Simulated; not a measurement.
C$_{4}$H$_{10}$B (doublet)

```xyz
15

C     2.0525   -0.0408    0.3486
C     0.9665    0.8303   -0.2691
B    -0.4862    0.1926   -0.0978
C    -0.8556   -1.1707   -0.8362
C    -1.5677    0.9644    0.7770
H     1.8444   -0.2122    1.4264
H     2.1194   -1.0164   -0.1784
H     3.0294    0.4778    0.2576
H     1.1776    1.0041   -1.3453
H    -1.9140   -1.4434   -0.6459
H    -0.7042   -1.0504   -1.9287
H    -0.2023   -1.9858   -0.4632
H    -1.1934    1.0680    1.8164
H    -2.5284    0.4096    0.7918
H    -1.7379    1.9729    0.3470
```

All numbers below come from SCF cam_b3lyp, Gaussian basis.

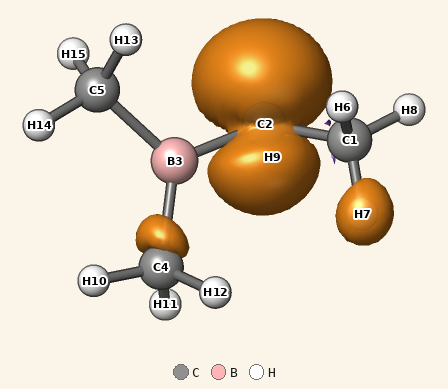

Figure 1. Isosurfaces of the spin density at +0.03 (orange) and −0.03 e/Å³ (purple), seen at a tilt.

**Which atoms carry the spin?**

The unpaired spin (1 electron) lies mostly on C2 (about 0.7), in electrons by Hirshfeld's partition.

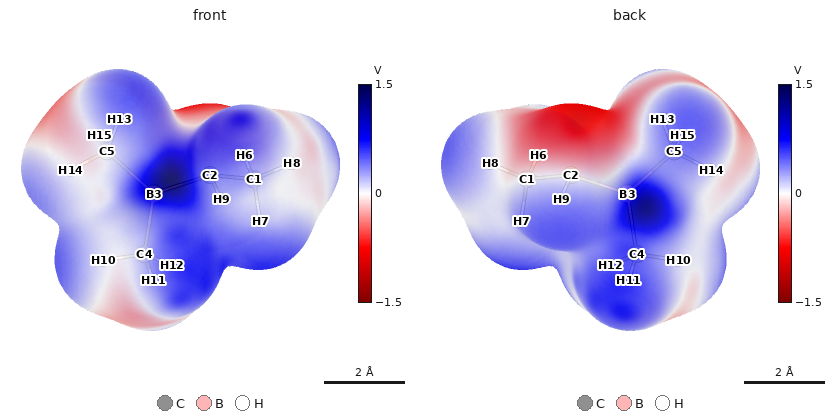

Figure 2. The electrostatic potential painted on the density surface at 0.002 e/bohr³, seen at a tilt and from behind; the colour scale runs from red (negative) to blue (positive).

**Describe the electrostatic potential map.**

The most negative region (about −0.8 V) lies over C2, the most positive (about +1.2 V) over B3.

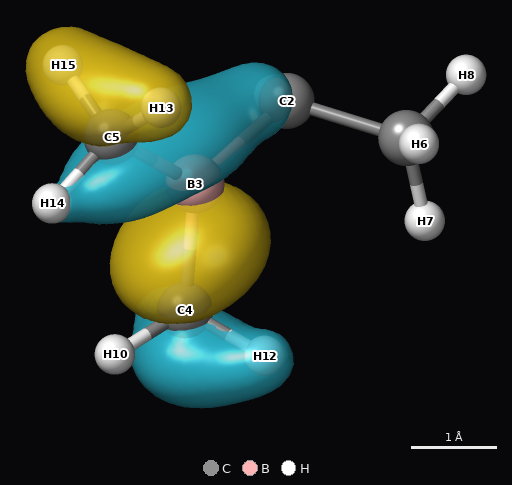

Figure 3. The HOMO−1 (β) at ±0.15 Å⁻³ᐟ² (yellow and cyan are the two phases), seen at a tilt.

**Where does this orbital lie, and at what energy?**

Its weight (Hirshfeld) is mainly on C4 (30 %), B3 (20 %) and C5 (20 %). Its energy is −9.89 eV.

Timing: the run behind this (15 atoms in its input) took 7.3 s of wall time on one thread of Arm Neoverse V2. The host was shared, so the time is rough. The program was a development build.
